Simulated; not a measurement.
# CH6NOPSi: molecular dynamics, part 2 of 2

The plan is to follow the molecule's vibrations and see whether its bonds hold. The start is relaxed first. Runs: 285 steps of 1 fs at constant energy, with velocities drawn for 2000 K; 400 steps of 0.5 fs under a Langevin thermostat at 2000 K. SMILES of the start: PO[SiH]1CN1.

UKS PBE-D4/STO-3G. The steps go on from the part before.

### 8 Frames from the trajectory

Extended XYZ, with forces in eV/Å:

```xyz
11
time_fs=36.0 T=733 dE=1.4828
P    -1.806    1.695   -0.067    1.375   -2.354    0.724
O    -0.293    0.961    0.922   -0.472    0.766   -2.518
Si    0.663    0.181   -0.507   -1.339    3.295    1.742
C     1.397   -1.460   -0.392    2.702    0.299    2.994
N    -0.119   -1.428   -0.474   -2.189   -1.773   -1.286
H    -1.580    3.059    0.131    0.399    0.895    0.570
H    -2.769    1.628    1.017    0.666    0.066   -0.164
H     0.995    1.022   -1.642   -0.421    0.005   -0.447
H     1.848   -1.760    0.597   -0.182   -0.280   -0.953
H     1.989   -1.781   -1.254   -0.193   -0.530   -0.433
H    -0.332   -1.322    0.592   -0.344   -0.389   -0.229
11
time_fs=71.0 T=1110 dE=1.0418
P    -1.687    1.448   -0.024   -1.702    0.999    0.865
O    -0.117    1.260    0.805   -0.121    0.297    0.172
Si    0.593    0.229   -0.394   -2.064    3.541   -2.080
C     1.217   -1.363   -0.266    3.193   -2.433    0.780
N    -0.214   -1.370   -0.746   -1.036   -0.598   -0.774
H    -1.723    2.872   -0.272    0.732   -0.096   -0.241
H    -2.477    1.815    1.157    0.547   -0.720   -0.279
H     0.619    0.799   -1.759    0.362    0.191    0.527
H     1.332   -1.684    0.756    0.742   -0.988    0.845
H     2.031   -1.669   -0.953   -0.240   -0.442    0.137
H    -0.690   -1.730    0.148   -0.412    0.250    0.047
11
time_fs=107.0 T=1115 dE=1.0366
P    -1.724    1.440    0.191   -3.761   -0.110   -0.959
O    -0.096    1.364    0.564    2.054    0.993    1.190
Si    0.575    0.232   -0.479   -0.769    1.246   -2.963
C     1.031   -1.312    0.056    2.029   -4.933    2.489
N     0.017   -1.490   -1.089    0.357    1.763   -1.326
H    -1.787    2.685   -0.601    0.217   -0.281    0.951
H    -2.192    1.976    1.454    0.389    0.423   -0.491
H     1.558    0.729   -1.444   -0.289    0.334    0.162
H     0.688   -1.852    0.944    0.079    0.347    0.726
H     2.019   -1.719   -0.196    0.338   -0.110   -0.193
H    -0.856   -1.808   -0.565   -0.644    0.326    0.414
11
time_fs=142.0 T=1108 dE=1.0484
P    -1.955    1.520    0.441    0.567   -0.686   -1.342
O    -0.175    1.404    0.192    1.084    0.635   -0.178
Si    0.869    0.184   -0.603   -3.646   -0.814    0.951
C     0.813   -1.470    0.208    0.424   -0.778    3.406
N     0.258   -1.501   -1.139   -2.306    0.586   -3.305
H    -2.212    2.702   -0.389    0.340   -0.657   -0.060
H    -1.874    2.438    1.516    0.511   -0.003    0.595
H     2.071    0.652   -1.230    0.282    0.480   -0.193
H     0.067   -1.643    1.043    0.836    0.199   -0.330
H     1.649   -2.195    0.271    0.294    0.208    0.512
H    -0.847   -1.690   -1.073    1.615    0.829   -0.056
11
time_fs=178.0 T=1386 dE=0.7226
P    -1.710    1.375    0.538   -0.721   -1.539    0.237
O    -0.248    1.668   -0.386    0.290    0.008   -0.162
Si    0.641    0.184   -0.414    1.119   -0.135    1.667
C     0.593   -1.587    0.328    0.693    2.985   -0.872
N     0.444   -1.318   -1.231    1.418   -2.058   -0.098
H    -2.586    2.243   -0.158    0.073    0.501   -0.268
H    -1.451    2.314    1.549    0.108    0.735    0.425
H     2.056    0.478   -0.581   -0.116    0.638   -0.273
H    -0.271   -1.879    0.919   -0.545   -0.529    0.106
H     1.558   -2.044    0.601   -0.132   -0.294    0.146
H    -0.465   -1.737   -1.425   -2.187   -0.311   -0.909
11
time_fs=214.0 T=1080 dE=1.0899
P    -1.552    1.238    0.624   -0.676   -0.273    1.514
O    -0.417    1.522   -0.669    0.474    0.450   -0.410
Si    0.714    0.259   -0.356    1.448   -0.309    1.378
C     0.171   -1.337    0.372   -0.869   -0.489   -1.016
N     0.574   -1.268   -1.286   -1.415   -0.715   -1.011
H    -2.643    1.933    0.070   -0.256    0.750   -0.338
H    -1.116    2.336    1.461   -0.334    0.064   -0.263
H     2.078    0.455    0.174   -0.239    0.789   -0.591
H    -0.902   -1.531    0.627    0.510    0.087   -0.413
H     0.835   -2.003    1.016   -0.324    0.673   -1.254
H    -0.386   -1.021   -1.950    1.680   -1.028    2.403
11
time_fs=249.0 T=724 dE=1.5064
P    -1.648    1.329    0.745    0.910    1.979    0.282
O    -0.570    1.258   -0.691    1.193    0.255    0.133
Si    0.927    0.292   -0.323   -2.501   -1.885   -1.373
C     0.010   -1.275    0.168    0.224    0.293   -1.432
N     0.698   -1.371   -1.311    1.492    1.394    3.864
H    -2.588    2.225    0.155   -0.455   -0.573   -0.744
H    -1.121    2.636    1.231    0.156   -1.222    0.245
H     2.273    0.832   -0.583   -0.201    0.047    0.465
H    -1.076   -0.948    0.244    0.756   -0.644   -0.357
H     0.139   -2.190    0.741    0.827   -0.296    0.895
H    -0.128   -1.247   -1.897   -2.402    0.651   -1.979
11
time_fs=285.0 T=1023 dE=1.1534
P    -1.622    1.540    0.723   -0.907   -0.498    1.406
O    -0.546    1.513   -0.610    1.594   -1.711   -1.408
Si    0.572    0.164   -0.298    0.490   -1.692   -0.705
C     0.416   -1.673    0.150    1.404    0.660   -1.700
N     0.908   -1.412   -1.419   -2.869    2.004    0.952
H    -2.755    1.955   -0.089    0.422    0.765    0.538
H    -1.060    2.789    1.202   -1.019    0.249   -0.237
H     1.709    0.745    0.374    0.555    0.124   -0.117
H    -0.581   -2.138    0.128    0.177   -0.616    0.619
H     1.329   -2.257    0.498   -1.524    0.597    0.900
H    -0.170   -1.439   -1.805    1.677    0.117   -0.248
```

On run 1: The temperature starts at 2000 K and averages 1067 K in the second half, where it ranges from 557 to 1466 K; a mean near half the start is what vibrations about a minimum give, since they share energy equally between motion and strain. The total energy strays from its start by at most 2.80 meV/atom, 2.5 % of the mean kinetic energy, fair for a step of 1 fs. No bond forms or breaks.

### 9 Run 2

400 steps of 0.5 fs under a Langevin thermostat at 2000 K, starting from the last frame of an earlier run, with new velocities.

Contents of input.yaml:

```yaml
crystal:
  periodic: [false, false, false]
  atoms:
    - { symbol: P, position_ang: [-1.622401, 1.540083, 0.722968] }
    - { symbol: O, position_ang: [-0.546021, 1.512848, -0.61018] }
    - { symbol: Si, position_ang: [0.571709, 0.164084, -0.297984] }
    - { symbol: C, position_ang: [0.41654, -1.673371, 0.150086] }
    - { symbol: "N", position_ang: [0.908435, -1.412222, -1.419431] }
    - { symbol: H, position_ang: [-2.754483, 1.955359, -0.089131] }
    - { symbol: H, position_ang: [-1.059868, 2.78891, 1.201786] }
    - { symbol: H, position_ang: [1.708555, 0.745184, 0.374354] }
    - { symbol: H, position_ang: [-0.580534, -2.137632, 0.128227] }
    - { symbol: H, position_ang: [1.329259, -2.25656, 0.498547] }
    - { symbol: H, position_ang: [-0.169813, -1.438939, -1.805275] }
magnetization:
  spin_polarized: true
basis:
  gaussian: { orbitals: STO-3G }
hamiltonian:
  xc: pbe
  dispersion: d4
md:
  timestep: 0.5
  n_steps: 400
  ensemble: nvt_langevin
  temperature: 2000.0
  initial_velocities: maxwell_boltzmann
  seed: 952432
  friction: 1.0
```

The run is started by

```console
dft run input.yaml --threads 1 --pin off --max-ram 2048MiB --backend cpu --events-out ev --progress --plain --runs-dir out
```

The program printed (excerpt; [...] marks lines left out):

```text
Warning: RAYON_NUM_THREADS=1 ignored (pool sized by the plan → 1); use --threads N
[...]
Functional definition: PBE
[...]
543 factors; integrals over basis functions are off by at most 1.3e-5 eV
[...]
mean field -21564.11191213 eV, -792.4664960908 hartree, gradient 5.5e-5 eV, S^2 0.000000; 0 other end points of the search recorded, 0 dependent functions left out
[...]
reference -21564.11193587 eV, -792.4664969631 hartree; 28, 28 occupied and 11, 11 virtual orbitals, 543 factors
md step     0: t =     0.00 fs  T =  1818.2 K  F+E_penalty+E_count = -21564.36206347 eV  E_kin = 2.585200 eV  (27 SCF iters)
[...]
md step    21: t =    10.50 fs  T =  1700.5 K  F+E_penalty+E_count = -21564.01501297 eV  E_kin = 2.417809 eV  (30 SCF iters, 3 dispersion substeps)
[...]
md step    42: t =    21.00 fs  T =  1642.4 K  F+E_penalty+E_count = -21563.33171814 eV  E_kin = 2.335240 eV  (30 SCF iters, 3 dispersion substeps)
[...]
md step    63: t =    31.50 fs  T =  1898.0 K  F+E_penalty+E_count = -21564.13285387 eV  E_kin = 2.698671 eV  (29 SCF iters, 3 dispersion substeps)
[...]
md step    84: t =    42.00 fs  T =  3284.4 K  F+E_penalty+E_count = -21562.78778556 eV  E_kin = 4.669987 eV  (30 SCF iters, 3 dispersion substeps)
md step    85: t =    42.50 fs  T =  2314.1 K  F+E_penalty+E_count = -21562.79045421 eV  E_kin = 3.290287 eV  (32 SCF iters, 3 dispersion substeps)
```

### 10 The output, continued: dynamics from the last frame of an earlier run

The log, continued (excerpt; [...] marks lines left out):

```text
md step    86: t =    43.00 fs  T =  1359.3 K  F+E_penalty+E_count = -21562.81857476 eV  E_kin = 1.932676 eV  (31 SCF iters, 3 dispersion substeps)
[...]
md step   113: t =    56.50 fs  T =  2444.2 K  F+E_penalty+E_count = -21563.86491051 eV  E_kin = 3.475279 eV  (29 SCF iters, 3 dispersion substeps)
[...]
md step   140: t =    70.00 fs  T =  1536.8 K  F+E_penalty+E_count = -21563.99972280 eV  E_kin = 2.185044 eV  (31 SCF iters, 3 dispersion substeps)
[...]
md step   167: t =    83.50 fs  T =  1426.9 K  F+E_penalty+E_count = -21564.23798910 eV  E_kin = 2.028833 eV  (31 SCF iters, 3 dispersion substeps)
[...]
md step   194: t =    97.00 fs  T =  2324.5 K  F+E_penalty+E_count = -21564.29954216 eV  E_kin = 3.305147 eV  (30 SCF iters, 3 dispersion substeps)
md step   195: t =    97.50 fs  T =  1729.4 K  F+E_penalty+E_count = -21564.25471257 eV  E_kin = 2.459006 eV  (30 SCF iters, 3 dispersion substeps)
md step   196: t =    98.00 fs  T =  1870.9 K  F+E_penalty+E_count = -21564.18642208 eV  E_kin = 2.660154 eV  (31 SCF iters, 3 dispersion substeps)
```

### 11 The output, continued: dynamics from the last frame of an earlier run

The log, continued (excerpt; [...] marks lines left out):

```text
md step   197: t =    98.50 fs  T =  2017.1 K  F+E_penalty+E_count = -21563.99081581 eV  E_kin = 2.868013 eV  (32 SCF iters, 3 dispersion substeps)
[...]
md step   219: t =   109.50 fs  T =  2216.9 K  F+E_penalty+E_count = -21563.77594237 eV  E_kin = 3.152175 eV  (30 SCF iters, 3 dispersion substeps)
[...]
md step   241: t =   120.50 fs  T =  2126.9 K  F+E_penalty+E_count = -21563.73310990 eV  E_kin = 3.024195 eV  (31 SCF iters, 3 dispersion substeps)
[...]
md step   263: t =   131.50 fs  T =  1985.1 K  F+E_penalty+E_count = -21563.90349971 eV  E_kin = 2.822496 eV  (32 SCF iters, 3 dispersion substeps)
[...]
md step   399: t =   199.50 fs  T =  2175.4 K  F+E_penalty+E_count = -21564.20217540 eV  E_kin = 3.093126 eV  (30 SCF iters, 3 dispersion substeps)
[...]
Atom 1 at    -0.813758     1.110378    -0.668454 Å, force     0.283606    -0.890190     0.892705 eV/Å
Atom 2 at     0.594411     0.084538    -0.277056 Å, force    -2.318830    -2.242511    -1.076206 eV/Å
Atom 3 at     0.397679    -1.860016    -0.141845 Å, force    -5.249437     5.661975    -1.665910 eV/Å
Atom 4 at     0.704868    -1.202607    -1.584983 Å, force     1.181060    -0.439927     0.902466 eV/Å
Atom 5 at    -2.260173     2.707848     0.456807 Å, force    -0.151564    -1.430976    -0.009930 eV/Å
Atom 6 at    -0.550458     2.358272     1.280749 Å, force    -0.900591    -1.218470     0.556748 eV/Å
Atom 7 at     1.690254     0.821169     0.310344 Å, force     0.579680     0.163151    -0.185240 eV/Å
Atom 8 at    -0.548380    -2.302302     0.311289 Å, force     0.713728     0.304385    -1.223788 eV/Å
Atom 9 at     1.234305    -2.329554     0.102106 Å, force     4.906862    -3.146995     1.851470 eV/Å
Atom 10 at    -0.105937    -1.243284    -2.286002 Å, force    -0.662659     0.237186     0.604937 eV/Å
Dipole moment:    -0.191355     0.235833     0.304048 e Å
```

It took 12 min on 1 thread of Intel Xeon 6975P-C (Granite Rapids), shared host; peak memory 0.13 GiB.

### 12 The trajectory

The trajectory, every 16 steps (energies from step 0):

| time (fs) | T (K) | potential energy change (meV/atom) |
| --- | --- | --- |
| 0.0 | 1818 | 0.0 |
| 8.0 | 1889 | 29.8 |
| 16.0 | 2115 | 29.7 |
| 24.0 | 1968 | 92.1 |
| 32.0 | 2079 | 26.3 |
| 40.0 | 1545 | 119.7 |
| 48.0 | 2354 | 127.9 |
| 56.0 | 2773 | 49.3 |
| 64.0 | 2418 | 26.4 |
| 72.0 | 2014 | 18.5 |
| 80.0 | 1760 | -5.9 |
| 88.0 | 1382 | 18.7 |
| 96.0 | 2076 | 14.5 |
| 104.0 | 2214 | 21.1 |
| 112.0 | 1720 | 46.9 |
| 120.0 | 1886 | 54.0 |
| 128.0 | 1289 | 66.5 |
| 136.0 | 2172 | 82.9 |
| 144.0 | 1738 | 48.7 |
| 152.0 | 2169 | 35.9 |
| 160.0 | 2431 | 117.2 |
| 168.0 | 1998 | 70.3 |
| 176.0 | 1473 | 96.9 |
| 184.0 | 1810 | 113.5 |
| 192.0 | 1490 | 75.6 |
| 200.0 | 1690 | 27.7 |

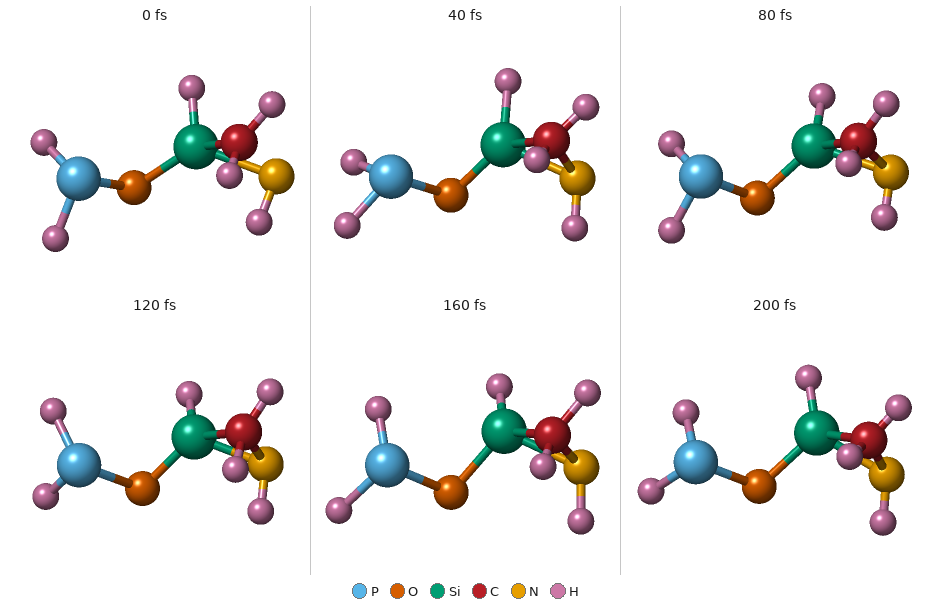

Six frames of the run, seen from a chosen angle. Sticks join atoms within a bonding distance in each frame.

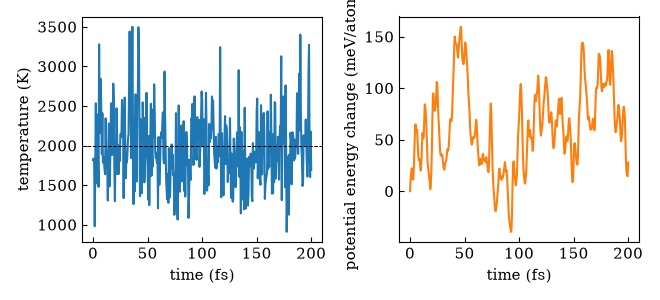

Time series of the run, each on its own scale. The dashed line is the set temperature.

### 13 Positions and forces

Positions (Å) and forces (eV/Å):

```xyz
11
time_fs=25.0 T=2143 dE=1.1290
P    -1.584    1.500    0.726   -0.070    0.183    2.214
O    -0.651    1.440   -0.717    1.645   -1.554   -1.071
Si    0.539    0.192   -0.262    2.442   -1.056   -0.085
C     0.462   -1.698    0.162   -3.702    1.933    0.514
N     0.808   -1.435   -1.285   -3.764    2.934   -4.551
H    -2.700    2.030    0.105   -1.193    0.654   -0.554
H    -1.122    2.818    1.123   -0.264   -0.238    0.019
H     1.943    0.852    0.087   -2.098   -0.932   -0.460
H    -0.465   -2.353    0.388    1.714    0.841    0.191
H     1.426   -1.871    0.571    1.260   -1.375    1.608
H    -0.428   -1.174   -1.884    4.029   -1.390    2.176
11
time_fs=50.0 T=1748 dE=1.4923
P    -1.578    1.473    0.741   -1.642    0.309    1.317
O    -0.679    1.397   -0.771    0.693   -2.076   -1.127
Si    0.581    0.225   -0.303    3.057   -1.484    2.138
C     0.498   -1.726    0.153   -0.745    1.893    0.026
N     0.783   -1.320   -1.312   -3.688    0.409   -2.862
H    -2.970    2.008    0.474    1.467   -0.779   -0.727
H    -1.102    2.763    0.704    0.059    1.823    1.464
H     2.084    0.780    0.374   -3.259   -0.767   -1.673
H    -0.319   -2.439    0.345   -1.007    0.604   -0.172
H     1.355   -2.321    0.366    2.046   -0.112    1.618
H    -0.371   -1.341   -1.643    3.019    0.181   -0.001
11
time_fs=75.0 T=1258 dE=0.5651
P    -1.616    1.451    0.810   -0.027   -1.526    0.249
O    -0.715    1.395   -0.717    1.212   -1.313    0.294
Si    0.559    0.232   -0.284    2.764   -2.011    0.523
C     0.438   -1.762    0.182   -2.175    1.997   -0.466
N     0.890   -1.339   -1.272   -3.312    0.380   -2.021
H    -2.616    2.104    0.156   -2.082    0.546   -0.714
H    -1.201    2.706    1.174    1.030    1.557    0.810
H     2.013    0.957   -0.111   -2.558   -1.125   -0.077
H    -0.455   -2.478    0.459    0.930    1.908   -1.103
H     1.287   -2.268    0.562    1.965   -0.351    1.477
H    -0.133   -1.393   -1.847    2.253   -0.061    1.028
11
time_fs=100.0 T=2568 dE=0.7839
P    -1.621    1.392    0.834   -2.979    1.236   -1.640
O    -0.798    1.262   -0.749    1.699   -0.375    1.163
Si    0.553    0.242   -0.236    2.533   -1.804   -1.179
C     0.396   -1.672    0.124   -4.538    0.885   -0.295
N     0.786   -1.329   -1.317   -1.156    0.880   -1.787
H    -2.626    2.220   -0.053    1.103   -0.863    2.489
H    -1.068    2.520    1.624    0.107   -0.102   -1.323
H     2.049    0.895   -0.240   -2.611   -0.867    0.172
H    -0.600   -2.315    0.442    2.496    1.960   -0.957
H     1.253   -2.033    0.616    1.957   -1.087    1.402
H    -0.131   -1.424   -2.012    1.389    0.137    1.954
11
time_fs=125.0 T=1652 dE=1.2013
P    -1.700    1.393    0.910    0.908    0.538   -2.295
O    -0.732    1.239   -0.770   -1.693   -0.309    3.157
Si    0.555    0.189   -0.242    2.154    2.772    1.510
C     0.461   -1.753    0.075   -3.083    2.409    0.480
N     0.862   -1.153   -1.295   -1.604   -2.438   -3.047
H    -2.234    2.618    0.440   -0.815    0.054   -0.158
H    -0.828    2.259    1.666    0.519   -0.484   -0.155
H     1.744    1.287   -0.363   -1.276   -2.175    0.755
H    -0.706   -2.204    0.237    4.092    0.817   -0.314
H     1.392   -2.182    0.406    0.235   -1.264    1.634
H    -0.152   -1.237   -1.670    0.562    0.080   -1.569
11
time_fs=150.0 T=2434 dE=0.3141
P    -1.690    1.387    0.830    0.317    1.101   -1.016
O    -0.828    1.146   -0.770    1.056   -0.961    1.824
Si    0.612    0.175   -0.206   -3.139   -1.442   -0.935
C     0.405   -1.741    0.044   -1.559    1.547    1.610
N     0.834   -1.285   -1.305   -2.417   -1.112   -3.341
H    -2.248    2.671    0.402    0.051   -0.699    0.215
H    -0.595    2.112    1.441   -0.261   -0.086    0.119
H     1.792    0.978   -0.052    0.642    0.097    0.155
H    -0.422   -2.476    0.253   -0.428    1.270   -0.566
H     1.211   -2.206    0.464    3.567   -1.419    2.481
H    -0.195   -1.549   -1.736    2.171    1.704   -0.546
11
time_fs=175.0 T=2340 dE=1.2400
P    -1.691    1.421    0.852   -3.580    0.126   -2.135
O    -0.806    1.112   -0.745   -0.102    0.467    1.664
Si    0.588    0.158   -0.242    0.623   -2.106   -0.661
C     0.400   -1.737    0.019    2.543    4.092   -1.019
N     0.740   -1.382   -1.431    4.471    2.807    0.980
H    -2.593    2.745    0.546    2.046   -2.558    0.084
H    -0.771    2.183    1.465    2.120    1.775    1.034
H     1.758    0.859    0.633   -1.710   -1.027   -1.739
H    -0.504   -2.179    0.086   -4.068   -2.520    1.396
H     1.299   -2.101    0.568   -0.551   -0.802   -0.345
H     0.060   -1.374   -2.239   -1.791   -0.255    0.742
11
time_fs=200.0 T=1690 dE=0.3052
P    -1.663    1.414    0.901    1.618    3.002   -0.647
O    -0.814    1.110   -0.668    0.284   -0.890    0.893
Si    0.594    0.085   -0.277   -2.319   -2.243   -1.076
C     0.398   -1.860   -0.142   -5.249    5.662   -1.666
N     0.705   -1.203   -1.585    1.181   -0.440    0.902
H    -2.260    2.708    0.457   -0.152   -1.431   -0.010
H    -0.550    2.358    1.281   -0.901   -1.218    0.557
H     1.690    0.821    0.310    0.580    0.163   -0.185
H    -0.548   -2.302    0.311    0.714    0.304   -1.224
H     1.234   -2.330    0.102    4.907   -3.147    1.851
H    -0.106   -1.243   -2.286   -0.663    0.237    0.605
```

Reading of run 2. Against a set 2000 K the second half averages 1930 K with a spread of 426 K. A friction of 1 per fs wipes out velocities within 1 fs: the temperature is held, but the motion is overdamped and says nothing of rates. The bonds all hold.

### 14 Summary of results

What follows sums up all 2 parts.

| quantity | value |
| --- | --- |
| relaxation of the start | 17 moves, 4.117 eV lower |
| run 1: length | 285 steps of 1 fs |
| run 1: temperature, first and last step | 2000 and 1023 K |
| run 1: temperature, second half | mean 1067 K, from 557 to 1466 K |
| run 1: potential energy, second half | +100 meV/atom from this run's first step |
| run 1: largest change of the total energy | 2.80 meV/atom |
| run 1: bonds formed or broken | 0 |
| run 2: length | 400 steps of 0.5 fs |
| run 2: temperature, first and last step | 1818 and 1690 K |
| run 2: temperature, second half | mean 1930 K, from 909 to 3401 K |
| run 2: potential energy, second half | +74 meV/atom from this run's first step |
| run 2: bonds formed or broken | 0 |

In words: Mean temperatures of the second halves: 1067 K, 1930 K. No bond formed or broke in any run. A run of 200 fs with 11 atoms shows the motion but fixes no equilibrium value. The nuclei move classically, without zero-point motion, which matters most for hydrogen. In so small a basis the energies are only a sketch.
